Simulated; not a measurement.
# SiC (model cell, started as layered BN type): a soft mode frozen in, part 2 of 2

Which phase does SiC (model cell, started as layered BN type) fall into along its unstable mode, and how much energy does it gain?

DFT PBEsol, scalar-relativistic, plane waves, PAW.

So far, highest frequency on the path or at a solved wavevector (cm⁻¹): step 2 (phonons on a q mesh) 973. Also lowest frequency on the path (cm⁻¹): step 2 -593.

The structure was built from a prototype and need not be the compound's stable phase.

## 5. Energy along the mode, all amplitudes (two of the runs are shown above)

An imaginary frequency means negative curvature, so the energy should fall and then rise again as anharmonic terms take over.

This step gave:

| Quantity | Value |
| --- | --- |
| depth at the lowest point sampled | 139.1 meV/atom |
| largest atomic shift at that point | 0.32 Å |

The energy from the parent by largest atomic shift:

| largest atomic shift (Å) | energy from the parent (meV/atom) |
| --- | --- |
| 0.000 | 0 |
| 0.040 | -4.45 |
| 0.080 | -17.4 |
| 0.140 | -49.7 |
| 0.220 | -103 |
| 0.320 | -139 |
| 0.450 | 24.3 |

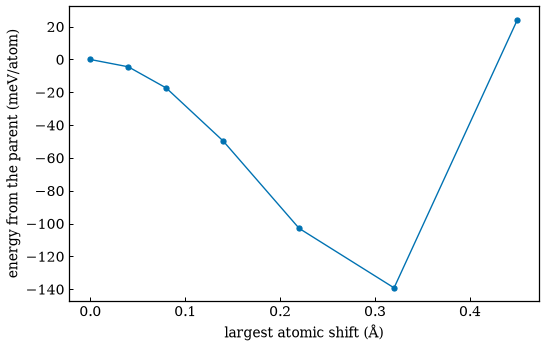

Energy from the parent against largest atomic shift.

Displacement at unit largest shift by atom:

| atom | x (Å) | y (Å) | z (Å) | size |
| --- | --- | --- | --- | --- |
| Si1 | 0.00 | 0.00 | -0.69 | 0.69 |
| Si2 | 0.00 | 0.00 | 0.20 | 0.20 |
| Si3 | 0.00 | 0.00 | 0.49 | 0.49 |
| Si4 | 0.00 | 0.00 | -0.49 | 0.49 |
| Si5 | 0.00 | 0.00 | -0.20 | 0.20 |
| Si6 | 0.00 | 0.00 | 0.69 | 0.69 |
| C7 | 0.00 | 0.00 | 0.71 | 0.71 |
| C8 | 0.00 | 0.00 | 0.29 | 0.29 |
| C9 | 0.00 | 0.00 | -1.00 | 1.00 |
| C10 | 0.00 | 0.00 | 1.00 | 1.00 |
| C11 | 0.00 | 0.00 | -0.29 | 0.29 |
| C12 | 0.00 | 0.00 | -0.71 | 0.71 |

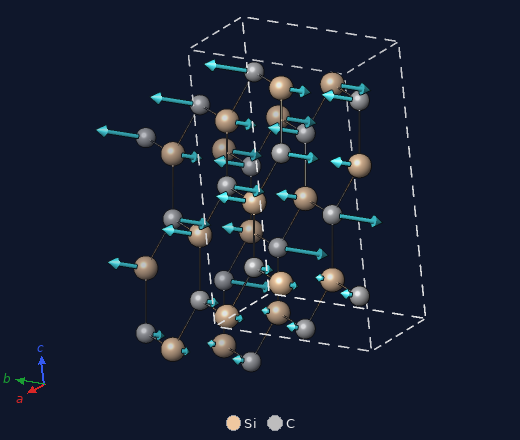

Displacement at unit largest shift as arrows, the longest 1 Å. 3×1×1 cells are drawn.

The lowest of the steps tried is at 0.32 Å, 139 meV/atom below the parent; the bottom of the well need not coincide with a step.

## 6. Relaxation from the frozen mode

Starting from the lowest point found, all atoms and the cell are let go, so that strain and other modes of the same symmetry can join in.

The input, input.yaml:

```yaml
crystal:
  lattice:
    - [-3.1677838643, 0.0, 0.0]
    - [0.0, 0.0, -4.6859849543]
    - [-1.5838919321, -8.2301439005, 0.0]
  atoms:
    - { symbol: Si, position: [0.7777777778, 0.7970928954, 0.4444444444] }
    - { symbol: Si, position: [0.4444444444, 0.7366078506, 0.1111111111] }
    - { symbol: Si, position: [0.1111111111, 0.7163009624, 0.7777777778] }
    - { symbol: Si, position: [0.2222222222, 0.2837003878, 0.5555555556] }
    - { symbol: Si, position: [0.8888888889, 0.2633932768, 0.2222222222] }
    - { symbol: Si, position: [0.5555555556, 0.2029075579, 0.8888888889] }
    - { symbol: C, position: [0.2222222222, 0.7012700753, 0.5555555556] }
    - { symbol: C, position: [0.8888888889, 0.73044007, 0.2222222222] }
    - { symbol: C, position: [0.5555555556, 0.8182880871, 0.8888888889] }
    - { symbol: C, position: [0.7777777778, 0.1817112617, 0.4444444444] }
    - { symbol: C, position: [0.4444444444, 0.2695582973, 0.1111111111] }
    - { symbol: C, position: [0.1111111111, 0.2987279637, 0.7777777778] }
kpoints:
  mp_grid: { grid: [10, 8, 10] }
hamiltonian:
  xc: pbesol
scf:
  occupations: { method: methfessel_paxton, width: 0.15 }
output:
  forces: true
  stress: true
  eigenvalues: true
relax:
  adjacent_minimum: "off"
  f_tol: 0.002
  max_steps: 120
  cell: { stress_tol: 0.03 }
```

The run is started by

```
$ dft run input.yaml --threads 4 --pin off --max-ram 7168MiB --backend cpu --events-out ev --progress --plain --runs-dir out
```

Numbers of over 12 decimals in the logs are rounded to 6 here.

Output:

```text
[...]
Crystal: 12 atoms, lattice volume = 122.170 Å³
Basis set: ecut = 420 eV, 2405 PW (Γ), exchange–correlation on 48×64×120 points (8 copies of the dense FFT grid, shifted against one another)
Bands: 36, of which v1, the nominal top of the filled ones, is band 24 counted from 1 (23 counted from 0)
Symmetry: 4 space group operations
[...]
k-points: 227 of 800
[...]
SCF iter   1: F=—  HF=-5208.589748 eV  |F-HF|=—  |Δ(HF+E_count)|=         —  Δρ=5.77e-3  dr2=4.96e-2  ethr=1.77e-3  ⟨swp⟩=7.1  Hψ=44009  notcnv=0  defer=9
[...]
SCF iter   7: F=-5208.576816 eV  HF=-5208.576816 eV  |F-HF|=1.90e-9  |Δ(HF+E_count)|=   2.83e-8  S|Δr|=    0.00e0  Δρ=1.67e-6  dr2=2.89e-9  ethr=2.08e-10  ⟨swp⟩=9.8  Hψ=37409  notcnv=0
SCF 1 converged in 7 iterations: F = -5208.576816 eV  dr2 = 2.89e-9
[...]
relax step   1: F+E_penalty+E_count = -5208.57681575 eV  Δ(F+E_penalty+E_count) = +0.000e0 eV  max|allowed force component| = 1.669e0 eV/Å  Δτ_max = 0.0000 Å  P = +4.333 GPa  Ω = 122.170 Å³  (7 SCF iters, dr2 threshold 1.00e-7 eV, accepted)
Crystal: 12 atoms, lattice volume = 125.824 Å³
Basis set: ecut = 420 eV, 2469 PW (Γ), exchange–correlation on 48×64×120 points (8 copies of the dense FFT grid, shifted against one another)
[...]
SCF iter   6: F=-5209.944773 eV  HF=-5209.944773 eV  |F-HF|=2.80e-7  |Δ(HF+E_count)|=   2.32e-6  S|Δr|=    0.00e0  Δρ=2.45e-5  dr2=8.31e-7  ethr=2.50e-9  ⟨swp⟩=9.1  Hψ=40481  notcnv=0
the search or the solves at the SCF's close seem to have found levels that the self-consistency loop had missed (the run counts 1). By its estimate they hold under 1e-12 electrons; where the run keeps them, the occupations were computed again with them
SCF 2 converged in 6 iterations: F = -5209.944773 eV  dr2 = 8.31e-7
[...]
relax step   2: F+E_penalty+E_count = -5209.94477254 eV  Δ(F+E_penalty+E_count) = -1.368e0 eV  max|allowed force component| = 1.284e0 eV/Å  Δτ_max = 0.1457 Å  P = +0.376 GPa  Ω = 125.824 Å³  energy of the carried Pulay correction = -6.499e-3 eV  (6 SCF iters, dr2 threshold 1.20e-6 eV, accepted)
Crystal: 12 atoms, lattice volume = 128.129 Å³
Basis set: ecut = 420 eV, 2503 PW (Γ), exchange–correlation on 48×64×120 points (8 copies of the dense FFT grid, shifted against one another)
[...]
SCF iter   6: F=-5210.576667 eV  HF=-5210.576667 eV  |F-HF|=1.11e-7  |Δ(HF+E_count)|=   1.74e-6  S|Δr|=    0.00e0  Δρ=2.30e-5  dr2=7.09e-7  ethr=2.50e-9  ⟨swp⟩=9.4  Hψ=41544  notcnv=0
SCF 3 converged in 6 iterations: F = -5210.576667 eV  dr2 = 7.09e-7
[...]
relax step   3: F+E_penalty+E_count = -5210.57666654 eV  Δ(F+E_penalty+E_count) = -6.319e-1 eV  max|allowed force component| = 7.843e-1 eV/Å  Δτ_max = 0.1178 Å  P = -0.415 GPa  Ω = 128.129 Å³  energy of the carried Pulay correction = -1.050e-2 eV  (6 SCF iters, dr2 threshold 1.20e-6 eV, accepted)
[... from here on, the SCF cycles and remarks between the steps are left out ...]
relax step   4: F+E_penalty+E_count = -5210.69207904 eV  Δ(F+E_penalty+E_count) = -1.154e-1 eV  max|allowed force component| = 2.155e-1 eV/Å  Δτ_max = 0.0743 Å  P = +0.428 GPa  Ω = 128.168 Å³  energy of the carried Pulay correction = -1.057e-2 eV  (6 SCF iters, dr2 threshold 1.20e-6 eV, accepted)
relax step   5: F+E_penalty+E_count = -5210.70253466 eV  Δ(F+E_penalty+E_count) = -1.046e-2 eV  max|allowed force component| = 5.291e-2 eV/Å  Δτ_max = 0.0132 Å  P = -0.296 GPa  Ω = 128.746 Å³  energy of the carried Pulay correction = -1.156e-2 eV  (5 SCF iters, dr2 threshold 1.20e-6 eV, accepted)
relax step   6: F+E_penalty+E_count = -5210.70389357 eV  Δ(F+E_penalty+E_count) = -1.359e-3 eV  max|allowed force component| = 9.193e-3 eV/Å  Δτ_max = 0.0037 Å  P = +0.000 GPa  Ω = 128.532 Å³  energy of the carried Pulay correction = -1.119e-2 eV  (4 SCF iters, dr2 threshold 9.66e-7 eV, accepted)
relax step   7: F+E_penalty+E_count = -5210.70389969 eV  Δ(F+E_penalty+E_count) = -6.120e-6 eV  max|allowed force component| = 1.121e-3 eV/Å  Δτ_max = 0.0005 Å  P = -0.001 GPa  Ω = 128.534 Å³  energy of the carried Pulay correction = -1.120e-2 eV  (4 SCF iters, dr2 threshold 5.28e-9 eV, accepted)
relax step   8: F+E_penalty+E_count = -5210.74425925 eV  Δ(F+E_penalty+E_count) = -4.036e-2 eV  max|allowed force component| = 9.213e-3 eV/Å  Δτ_max = 0.0000 Å  P = +0.362 GPa  Ω = 128.534 Å³  stress off target by 9.69e-1 GPa  SCF on the basis re-selected at this cell (its energy is not comparable with the rows above)  (6 SCF iters)
relax step   9: F+E_penalty+E_count = -5210.74479485 eV  Δ(F+E_penalty+E_count) = -5.356e-4 eV  max|allowed force component| = 9.444e-3 eV/Å  Δτ_max = 0.0024 Å  P = +0.033 GPa  Ω = 128.808 Å³  energy of the carried Pulay correction = -4.915e-4 eV  (4 SCF iters, dr2 threshold 1.20e-6 eV, accepted)
relax step  10: F+E_penalty+E_count = -5210.74476475 eV  Δ(F+E_penalty+E_count) = +3.010e-5 eV  max|allowed force component| = 7.381e-4 eV/Å  Δτ_max = 0.0006 Å  P = -0.002 GPa  Ω = 128.834 Å³  energy of the carried Pulay correction = -5.389e-4 eV  (4 SCF iters, dr2 threshold 3.07e-8 eV, accepted)
[...]
SCF iter   5: F=-5210.745310 eV  HF=-5210.745310 eV  |F-HF|=5.46e-12  |Δ(HF+E_count)|=  2.46e-11  S|Δr|=    0.00e0  Δρ=1.33e-7  dr2=1.46e-11  ethr=1.00e-12  ⟨swp⟩=6.0  Hψ=30976  notcnv=0
SCF 11 converged in 5 iterations: F = -5210.745310 eV  dr2 = 1.46e-11
relax step  11: F+E_penalty+E_count = -5210.74530953 eV  Δ(F+E_penalty+E_count) = -5.448e-4 eV  max|allowed force component| = 7.308e-4 eV/Å  Δτ_max = 0.0000 Å  P = -0.001 GPa  Ω = 128.834 Å³  stress off target by 9.89e-3 GPa  SCF on the basis re-selected at this cell (its energy is not comparable with the rows above)  (5 SCF iters)
[...]
SCF converged after 5 iterations
[...]
Free energy (F): -5210.745310 eV
[...]
Internal energy: -5210.745310 eV  (E = F + TS)
E sigma→0 (E₀):  -5210.745310 eV
Fermi energy:    10.245846 eV
[...]
--- Forces (eV/Å), atoms counted from 1 ---
  atom   1  Si    -0.00000000     0.00073084     0.00041566
  atom   2  Si    -0.00000000     0.00002962    -0.00035920
  atom   3  Si     0.00000000    -0.00055117    -0.00004579
  atom   4  Si    -0.00000000     0.00055117     0.00004579
  atom   5  Si     0.00000000    -0.00002962     0.00035920
  atom   6  Si     0.00000000    -0.00073084    -0.00041566
  atom   7  C      0.00000000    -0.00042631    -0.00024897
  atom   8  C     -0.00000000     0.00013296     0.00059539
  atom   9  C      0.00000000    -0.00012507    -0.00034759
  atom  10  C     -0.00000000     0.00012507     0.00034759
  atom  11  C      0.00000000    -0.00013296    -0.00059539
  atom  12  C     -0.00000000     0.00042631     0.00024897
  max |Σ_I F_I| component: 5.42e-20 eV/Å
--- Stress (GPa, compression-positive) ---
       -0.002026       0.000000       0.000000
        0.000000      -0.009870      -0.000664
        0.000000      -0.000662       0.009503
  P = ⅓ Tr σ = -0.0008 GPa (-0.008 kbar)
--- Band table (eV; the first three rows and the last of 227) ---
  k-point 0: bands = [... 20 lower, 8.1055, 8.6872, 8.8125, 8.9801, 11.8850, 12.2112, 13.5614, 13.6360, ... 8 higher]
  k-point 1: bands = [... 20 lower, 8.0606, 8.6236, 8.8052, 8.9927, 11.8043, 12.3144, 13.6165, 13.6808, ... 8 higher]
  k-point 2: bands = [... 20 lower, 8.1612, 8.4382, 8.7818, 9.0027, 11.6745, 12.5157, 13.7499, 13.7862, ... 8 higher]
  k-point 226: bands = [... 20 lower, 6.9713, 7.2376, 7.5922, 7.8720, 11.9766, 12.2645, 13.0114, 13.1951, ... 8 higher]
--- Relaxed structure (9 steps of the walk, 9 accepted, 2 SCFs on fresh bases) ---
  F+E_penalty+E_count = -5210.74530953 eV   max|allowed force component| = 7.308e-4 eV/Å   (the final SCF, on the basis selected at the relaxed cell)
  cell:  # Å, volume = 128.8339 Å³
    - [-3.100488, -9.418066885153104e-12, 0]
    - [1.2184232800516263e-13, -0.040111, -5.174822]
    - [-1.550244, -8.030342, -0.070449]
  atoms:
    - { symbol: Si, position: [0.777832, 0.827691, 0.444336] }
    - { symbol: Si, position: [0.447907, 0.677615, 0.104186] }
    - { symbol: Si, position: [0.108904, 0.674867, 0.782192] }
    - { symbol: Si, position: [0.224429, 0.325133, 0.551142] }
    - { symbol: Si, position: [0.885426, 0.322385, 0.229147] }
    - { symbol: Si, position: [0.555501, 0.172309, 0.888997] }
    - { symbol: C, position: [0.226146, 0.696637, 0.547709] }
    - { symbol: C, position: [0.885678, 0.703869, 0.228645] }
    - { symbol: C, position: [0.557625, 0.806152, 0.884749] }
    - { symbol: C, position: [0.775708, 0.193848, 0.448584] }
    - { symbol: C, position: [0.447656, 0.296131, 0.104689] }
    - { symbol: C, position: [0.107188, 0.303363, 0.785625] }
```

Run time: 48 s. Hardware: 4 threads of AMD EPYC 9R45 (Zen 5), shared host; peak memory 1.1 GiB; 3.1 min of CPU time.

Relaxation path:

| step | energy less that of the first step (eV) | largest force component (eV/Å) | pressure (GPa) | volume (Å³) |
| --- | --- | --- | --- | --- |
| 1 | 0.0000 | 1.6691 | 4.33 | 122.17 |
| 2 | -1.3680 | 1.2837 | 0.38 | 125.82 |
| 3 | -1.9999 | 0.7843 | -0.42 | 128.13 |
| 4 | -2.1153 | 0.2155 | 0.43 | 128.17 |
| 5 | -2.1257 | 0.0529 | -0.30 | 128.75 |
| 6 | -2.1271 | 0.0092 | 0.00 | 128.53 |
| 7 | -2.1271 | 0.0011 | 0.00 | 128.53 |
| 8* | -2.1674 | 0.0092 | 0.36 | 128.53 |
| 9 | -2.1680 | 0.0094 | 0.03 | 128.81 |
| 10 | -2.1679 | 0.0007 | 0.00 | 128.83 |
| 11* | -2.1685 | 0.0007 | 0.00 | 128.83 |

Relaxation steps marked * repeat the geometry before them on a plane-wave basis chosen anew for their cell, so energy and pressure can jump there.

Forces are held to the 4 operations that the run works with; a distortion that breaks them can't arise in this run.

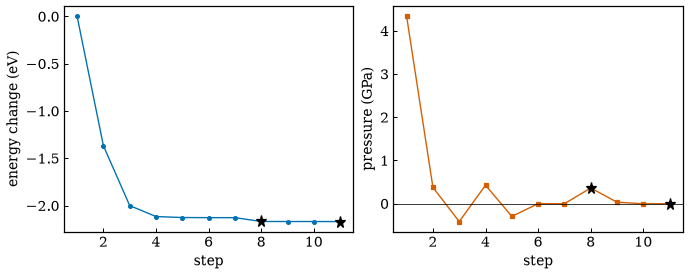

Energy and pressure along the relaxation. Stars mark steps on a basis chosen anew.

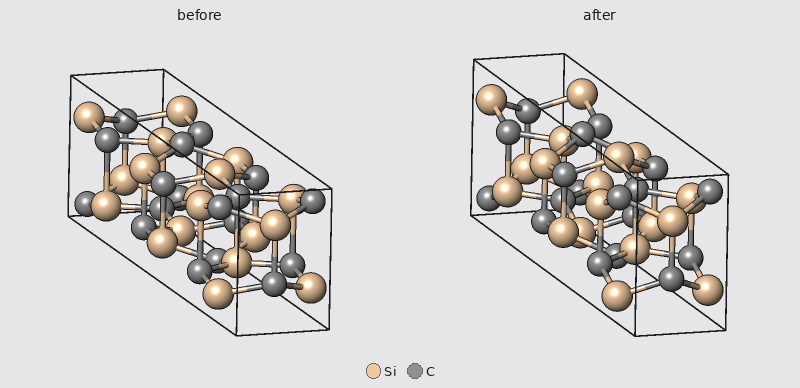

The structure before and after the relaxation, drawn at the same scale.

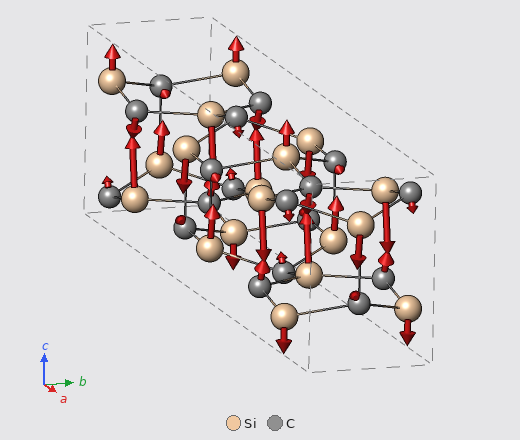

Displacements in the relaxation, exaggerated, measured against the changing cell; the longest in the cell stands for 0.31 Å. Some periodic images of atoms are drawn too.

| cell as run | before | after | change |
| --- | --- | --- | --- |
| a (Å) | 3.168 | 3.100 | -2.1 % |
| b (Å) | 4.686 | 5.175 | +10.4 % |
| c (Å) | 8.381 | 8.179 | -2.4 % |
| α (°) | 90.00 | 89.07 | -1.0 % |
| β (°) | 79.11 | 79.07 | -0.0 % |
| volume (Å³/atom) | 10.18 | 10.74 | +5.5 % |

The atoms that moved most (Å, as changes of fractional coordinates times the final cell):

| atom | dx | dy | dz | length |
| --- | --- | --- | --- | --- |
| Si2 | 0.000 | 0.058 | 0.306 | 0.311 |
| Si5 | 0.000 | -0.058 | -0.306 | 0.311 |
| Si3 | 0.000 | -0.034 | 0.214 | 0.217 |
| Si4 | 0.000 | 0.034 | -0.214 | 0.217 |
| Si6 | 0.000 | 0.000 | 0.158 | 0.158 |
| Si1 | 0.000 | 0.000 | -0.158 | 0.158 |
| C11 | 0.000 | 0.051 | -0.137 | 0.146 |
| C8 | 0.000 | -0.051 | 0.137 | 0.146 |

The relaxed structure:

```xyz
12
Lattice="-3.1005 0.0000 0.0000 0.0000 -0.0401 -5.1748 -1.5502 -8.0303 -0.0704" Properties=species:S:1:pos:R:3 pbc="T T T"
Si   -3.1005   -3.6014   -4.3145
Si   -1.5502   -0.8638   -3.5139
Si   -1.5502   -6.3083   -3.5474
Si   -1.5502   -4.4389   -1.7213
Si   -3.1005   -1.8531   -1.6844
Si   -3.1005   -7.1459   -0.9543
C    -1.5502   -4.4262   -3.6436
C    -3.1005   -1.8643   -3.6585
C    -3.1005   -7.1372   -4.2340
C    -3.1005   -3.6101   -1.0347
C    -1.5502   -0.8526   -1.5398
C    -1.5502   -6.3210   -1.6252
```

Numbers from this step:

```
pressure          : -7.98e-4 GPa
gap on the k-mesh : 2.428 eV
volume per atom   : 10.74 Å³
```

The distorted start has space group C2/m; the relaxation ends in C2/m.

## 7. The phases reached

The phases reached along the modes that were followed are set side by side.

Energies are those of the first relaxation, on the mesh of the frozen mode; space group, volume and gap are those of the last relaxation. Phases, by row:

| mode frozen in | space group | energy from parent (meV/atom) | volume (Å³/atom) | gap on mesh (eV) | lowest zone-centre optical mode (cm⁻¹) | largest shift (Å) |
| --- | --- | --- | --- | --- | --- | --- |
| parent | P6_3/mmc | 0 | 10.18 | 0 | – | – |
| q = (0, 0, 0), 593i cm⁻¹ | P6_3mc | -442.2 | 10.34 | 2.124 | 253.2 | 0.313 |
| q = (0, 0.333, 0), 477i cm⁻¹ | C2/m | -319.8 | 10.74 | 2.428 | – | 0.402 |

## 8. Results

```yaml
unstable_mode_of_the_parent: q = (0, 0.333, 0), 477i cm⁻¹
depth_at_the_lowest_point_sampled: 139 meV/atom
largest_atomic_shift_at_that_point: 0.32 Å
space_group_reached_within_0p01_a: C2/m
energy_gained_over_the_parent_first_relaxation_on_the_mesh_of_the_frozen_mode: 320 meV/atom
volume_per_atom_phase_reached: 10.7 Å³
gap_on_the_k_mesh_phase_reached: 2.43 eV
```

In words: Along this mode the structure falls into C2/m, 320 meV/atom below the parent. At the parent's cell the well is 139.1 meV/atom deep on the steps tried, with its lowest point at a shift of 0.32 Å. Relaxing atoms and cell changes the gain by +180.71 meV/atom against the lowest step (energies at zero smearing). The modes of the phase reached were not computed on this path. Of the 2 patterns followed to their end from this parent, this one ends 122 meV/atom above the lowest, P6_3mc. Each path keeps the symmetry of its pattern, so a lower phase may lie along a pattern not tried. With no gap, or one that is small against the smearing, the frequencies hang on the k mesh and the smearing, most of all near Kohn anomalies. A phonon run warned that its eigensolver left some bands unconverged in a pass. The starting cell was built on a prototype and not taken from a measurement, so the phase need not exist.

[Logs are printed without paths, hosts, clocks, repeated set-up lines and the standing remarks that a program may print on its own settings, such as how far it seeks lower states.]

[Hosts, paths, dates, database ids (printed as entryN), source tags and the programs' standing remarks are cut or masked in the printed files.]
